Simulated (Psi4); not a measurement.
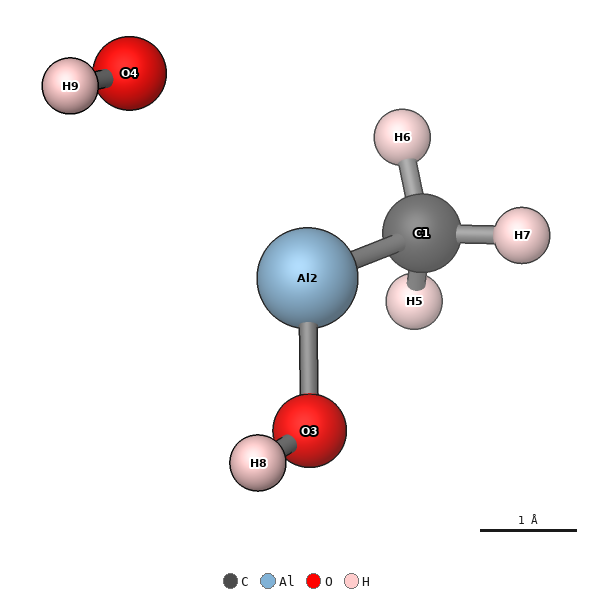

The structure as given in the input (ball-and-stick view, seen at a tilt; atoms are numbered from 1 in the order of the input). Sticks mark near contacts. Bond lengths as drawn: Al–C 1.93 Å, Al–O 1.70 Å, C–H 1.09 Å and H–O 0.95 Å.

**Run report: CH5AlO2, single-point calculation (part 1 of 2)**

CH5AlO2, computed with HF/def2-SVP, UHF (Psi4 1.11).

Input file (job.in)
```
memory 1600 MB

molecule {
  C
  Al 1 R2
  O 2 R3 1 A3
  O 2 R4 3 A4 1 D4
  H 1 R5 2 A5 3 D5
  H 1 R6 5 A6 2 D6
  H 1 R7 6 A7 5 D7
  H 3 R8 2 A8 1 D8
  H 4 R9 2 A9 3 D9

  R2 = 1.9334
  R3 = 1.697645
  A3 = 118.62451
  R4 = 3.0561
  A4 = 122.31374
  D4 = -179.86855
  R5 = 1.093231
  A5 = 111.09246
  D5 = 50.69884
  R6 = 1.091765
  A6 = 108.41267
  D6 = -123.03645
  R7 = 1.093932
  A7 = 107.91429
  D7 = 115.273
  R8 = 0.954455
  A8 = 125.58357
  D8 = 179.49617
  R9 = 0.954573
  A9 = 125.38682
  D9 = 0.31744
  symmetry c1
}

set {
  basis     def2-SVP
  reference uhf
  guess_mix true
}

set reference uhf
set stability_analysis follow
set max_attempts 5
energy('scf')
set stability_analysis none
set guess read
set guess_mix false

E, wfn = energy('scf', return_wfn=True)
```

Launched with:
```bash
psi4 -n 1 job.in job.out
```

Output
```
Psi4 1.11 release

   => Loading Basis Set <=

    Name: DEF2-SVP
    Role: ORBITAL
    Keyword: BASIS

         ---------------------------------------------------------
                                   SCF
                              UHF Reference
                        1 Threads,   1525 MiB Core
         ---------------------------------------------------------

  ==> Geometry <==

    Molecular point group: c1
    Full point group: C1

    Geometry (in Angstrom), charge = 0, multiplicity = 1:

       Center              X                  Y                   Z               Mass
    ------------   -----------------  -----------------  -----------------  -----------------
         C           -0.001680850625    -0.263708415543    -2.074680879067    12.000000000000
         AL          -0.001680850625    -0.263708415543    -0.141280879067    26.981538530000
         O           -0.001680850625    -1.753864052413     0.672005493577    15.994914619570
         O            0.004244724937     2.407615253495     1.343219694457    15.994914619570
         H           -0.790973570758    -0.909763707055    -2.468106325137     1.007825032230
         H           -0.145483868899     0.740796093339    -2.477473876520     1.007825032230
         H            0.945052924375    -0.649852962412    -2.463621451417     1.007825032230
         H            0.005144810955    -1.869520293487     1.619402660171     1.007825032230
         H            0.010582569835     2.512779758369     2.291960897824     1.007825032230

  Running in c1 symmetry.

  Rotational constants: A =      0.19322  B =      0.09023  C =      0.06221 [cm^-1]
  Rotational constants: A =   5792.58195  B =   2704.92060  C =   1865.01492 [MHz]
  Nuclear repulsion =  135.460208905289591

  Charge       = 0
  Multiplicity = 1
  Electrons    = 40
  Nalpha       = 20
  Nbeta        = 20

  ==> Algorithm <==

  SCF Algorithm Type is DF.
  DIIS enabled.
  MOM disabled.
  Fractional occupation disabled.
  Guess Type is SAD.
  Energy threshold   = 1.00e-06
  Density threshold  = 1.00e-06
  Integral threshold = 1.00e-12

  ==> Primary Basis <==

  Basis Set: DEF2-SVP
    Blend: DEF2-SVP
    Number of shells: 41
    Number of basis functions: 85
    Number of Cartesian functions: 89
    Spherical Harmonics?: true
    Max angular momentum: 2

   => Loading Basis Set <=

    Name: (DEF2-SVP AUX)
    Role: JKFIT
    Keyword: DF_BASIS_SCF

  ==> Integral Setup <==

  DFHelper Memory: AOs need 0.025 GiB; user supplied 1.118 GiB.
  SCF_SUBTYPE=INCORE selected. In-core MEM_DF algorithm will be used.
  Using in-core AOs.

  ==> MemDFJK: Density-Fitted J/K Matrices <==

    J tasked:                   Yes
    K tasked:                   Yes
    wK tasked:                   No
    Memory [MiB]:              1144
    Algorithm:                 Core
    Schwarz Cutoff:           1E-12
    Mask sparsity (%):       9.7439
    Fitting Condition:        1E-10

   => Auxiliary Basis Set <=

  Basis Set: (DEF2-SVP AUX)
    Blend: DEF2-UNIVERSAL-JKFIT
    Number of shells: 143
    Number of basis functions: 447
    Number of Cartesian functions: 530
    Spherical Harmonics?: true
    Max angular momentum: 4

  Minimum eigenvalue in the overlap matrix is 1.4004161699E-02.
  Reciprocal condition number of the overlap matrix is 2.6595436608E-03.
    Using symmetric orthogonalization.

  ==> Pre-Iterations <==

  SCF Guess: Superposition of Atomic Densities via on-the-fly atomic UHF (no occupation information).

   -------------------------
    Irrep   Nso     Nmo
   -------------------------
     A         85      85
   -------------------------
    Total      85      85
   -------------------------

  ==> Iterations <==

                           Total Energy        Delta E     RMS |[F,P]|

   @DF-UHF iter SAD:  -430.44962344859658   -4.30450e+02   0.00000e+00
  Mixing beta HOMO/LUMO orbitals (20,21)
   @DF-UHF iter   1:  -431.79930739790086   -1.34968e+00   9.57247e-03 ADIIS/DIIS
   @DF-UHF iter   2:  -431.58003889049337    2.19269e-01   1.17106e-02 ADIIS/DIIS
   @DF-UHF iter   3:  -431.69902880895597   -1.18990e-01   1.19484e-02 ADIIS/DIIS
   @DF-UHF iter   4:  -432.09446428173339   -3.95435e-01   1.57548e-03 ADIIS/DIIS
   @DF-UHF iter   5:  -432.10835578553508   -1.38915e-02   4.15592e-04 ADIIS/DIIS
   @DF-UHF iter   6:  -432.11264451152852   -4.28873e-03   2.95373e-04 ADIIS/DIIS
   @DF-UHF iter   7:  -432.11470181873671   -2.05731e-03   2.05002e-04 ADIIS/DIIS
   @DF-UHF iter   8:  -432.11605206758622   -1.35025e-03   1.55089e-04 ADIIS/DIIS
   @DF-UHF iter   9:  -432.11703767371290   -9.85606e-04   1.18537e-04 ADIIS/DIIS
   @DF-UHF iter  10:  -432.11784215440707   -8.04481e-04   7.35929e-05 DIIS
   @DF-UHF iter  11:  -432.11807966447748   -2.37510e-04   3.55331e-05 DIIS
   @DF-UHF iter  12:  -432.11818172199173   -1.02058e-04   1.57580e-05 DIIS
   @DF-UHF iter  13:  -432.11819557734600   -1.38554e-05   1.53044e-05 DIIS
   @DF-UHF iter  14:  -432.11819371213630    1.86521e-06   1.45180e-05 DIIS
   @DF-UHF iter  15:  -432.11818409550870    9.61663e-06   1.87802e-05 DIIS
   @DF-UHF iter  16:  -432.11818520832344   -1.11281e-06   2.24338e-06 DIIS
   @DF-UHF iter  17:  -432.11818526540168   -5.70782e-08   1.22149e-06 DIIS
   @DF-UHF iter  18:  -432.11818527741264   -1.20110e-08   3.17461e-07 DIIS
  Energy and wave function converged.

    Negative totally symmetric eigenvalue detected: -0.109836
    Wavefunction unstable!
    Lowest UHF->UHF stability eigenvalues:
       A -0.109836

    Rotating orbitals by 0.5 * pi / 2 radians along unstable eigenvector.
    Running SCF again with the rotated orbitals.
   @DF-UHF iter  19:  -431.84663652471625   -4.31847e+02   5.48971e-03 ADIIS/DIIS
   @DF-UHF iter  20:  -432.10894800148418   -2.62311e-01   3.51391e-03 ADIIS/DIIS
   @DF-UHF iter  21:  -432.15573323762715   -4.67852e-02   7.42204e-04 ADIIS/DIIS
   @DF-UHF iter  22:  -432.16272016129375   -6.98692e-03   3.26303e-04 ADIIS/DIIS
   @DF-UHF iter  23:  -432.16351517830947   -7.95017e-04   1.61040e-04 ADIIS/DIIS
   @DF-UHF iter  24:  -432.16380158930338   -2.86411e-04   9.62403e-05 DIIS
   @DF-UHF iter  25:  -432.16396497566376   -1.63386e-04   5.32381e-05 DIIS
   @DF-UHF iter  26:  -432.16403476948761   -6.97938e-05   2.94606e-05 DIIS
   @DF-UHF iter  27:  -432.16406441224876   -2.96428e-05   1.02320e-05 DIIS
   @DF-UHF iter  28:  -432.16406690471791   -2.49247e-06   4.59860e-06 DIIS
   @DF-UHF iter  29:  -432.16406723870887   -3.33991e-07   2.03129e-06 DIIS
   @DF-UHF iter  30:  -432.16406729674770   -5.80388e-08   7.27956e-07 DIIS
    Wavefunction stable under totally symmetric rotations.
    Lowest totally symmetric eigenvalue: 0.012842
    Lowest UHF->UHF stability eigenvalues:
       A 0.012842

    Stability analysis over.

  ==> Post-Iterations <==

   @Spin Contamination Metric:   8.946033090E-01
   @S^2 Expected:                0.000000000E+00
   @S^2 Observed:                8.946033090E-01
   @S   Expected:                0.000000000E+00
   @S   Observed:                0.000000000E+00

    Orbital Energies [Eh]
    ---------------------

    Alpha Occupied:

       1A    -58.447485     2A    -20.571275     3A    -20.518940
       4A    -11.197572     5A     -4.883412     6A     -3.201920
       7A     -3.198915     8A     -3.196547     9A     -1.273616
      10A     -1.202436    11A     -0.913114    12A     -0.671800
      13A     -0.625214    14A     -0.543312    15A     -0.539425
      16A     -0.526721    17A     -0.496502    18A     -0.483354
      19A     -0.460784    20A     -0.271924

    Alpha Virtual:

      21A      0.078552    22A      0.112655    23A      0.157894
      24A      0.171326    25A      0.199753    26A      0.253625
      27A      0.265529    28A      0.275352    29A      0.285542
      30A      0.322667    31A      0.490087    32A      0.530601
      33A      0.560024    34A      0.572893    35A      0.593622
      36A      0.661397    37A      0.664241    38A      0.797790
      39A      0.803140    40A      0.852286    41A      0.887358
      42A      0.921858    43A      0.937325    44A      0.940470
      45A      0.979219    46A      1.056163    47A      1.128729
      48A      1.204977    49A      1.259225    50A      1.300467
      51A      1.312664    52A      1.341216    53A      1.425484
      54A      1.433151    55A      1.493877    56A      1.504334
      57A      1.589355    58A      1.674825    59A      1.700613
      60A      1.765921    61A      1.822321    62A      2.038855
      63A      2.043967    64A      2.049023    65A      2.141694
      66A      2.263424    67A      2.284256    68A      2.565398
      69A      2.575951    70A      2.608029    71A      2.756908
      72A      2.771928    73A      3.033189    74A      3.035078
      75A      3.044635    76A      3.080396    77A      3.214485
      78A      3.292877    79A      3.294531    80A      3.354908
      81A      3.369117    82A      3.378422    83A      3.537376
      84A      4.113403    85A      4.132583

    Beta Occupied:

       1A    -58.443393     2A    -20.609813     3A    -20.515859
       4A    -11.193073     5A     -4.875847     6A     -3.195904
       7A     -3.194493     8A     -3.188887     9A     -1.344593
      10A     -1.264722    11A     -0.903136    12A     -0.667346
      13A     -0.663932    14A     -0.625764    15A     -0.539844
      16A     -0.537721    17A     -0.536872    18A     -0.501893
      19A     -0.484059    20A     -0.429971

    Beta Virtual:

      21A      0.068741    22A      0.112816    23A      0.175474
      24A      0.182264    25A      0.204029    26A      0.258866
      27A      0.267995    28A      0.279539    29A      0.297477
      30A      0.344761    31A      0.500434    32A      0.561104
      33A      0.585942    34A      0.587281    35A      0.620619
      36A      0.677695    37A      0.687024    38A      0.804536
      39A      0.809896    40A      0.841045    41A      0.892660
      42A      0.928732    43A      0.942095    44A      0.946388
      45A      0.993103    46A      1.062711    47A      1.122257
      48A      1.171630    49A      1.184018    50A      1.273372
      51A      1.298928    52A      1.313170    53A      1.385794
      54A      1.432541    55A      1.497984    56A      1.508063
      57A      1.592704    58A      1.672135    59A      1.677418
      60A      1.765768    61A      1.822124    62A      2.040625
      63A      2.044526    64A      2.049623    65A      2.146250
      66A      2.268227    67A      2.288883    68A      2.541031
      69A      2.581006    70A      2.609333    71A      2.760789
      72A      2.776102    73A      2.919415    74A      2.922345
      75A      3.046312    76A      3.086242    77A      3.220799
      78A      3.284816    79A      3.295599    80A      3.297129
      81A      3.339784    82A      3.369577    83A      3.543792
      84A      4.083906    85A      4.134485

    Final Occupation by Irrep:
              A
    DOCC [    20 ]
    SOCC [     0 ]
    NA   [    20 ]
    NB   [    20 ]

  @DF-UHF Final Energy:  -432.16406729674770

   => Energetics <=

    Nuclear Repulsion Energy =            135.4602089052895906
    One-Electron Energy =                -868.3072035088438270
    Two-Electron Energy =                 300.6829273068065049
    Total Energy =                       -432.1640672967477030

  UHF NO Occupations:
  HONO-2 :   18  A 1.9986985
  HONO-1 :   19  A 1.9985131
  HONO-0 :   20  A 1.3370468
  LUNO+0 :   21  A 0.6629532
  LUNO+1 :   22  A 0.0014869
  LUNO+2 :   23  A 0.0013015
  LUNO+3 :   24  A 0.0005543
```

Timing: the Psi4 run behind this (9 atoms in its input, one SCF iteration) took 8.7 s on one thread of AMD EPYC 7R43 (Zen 3). The host was shared with other jobs.
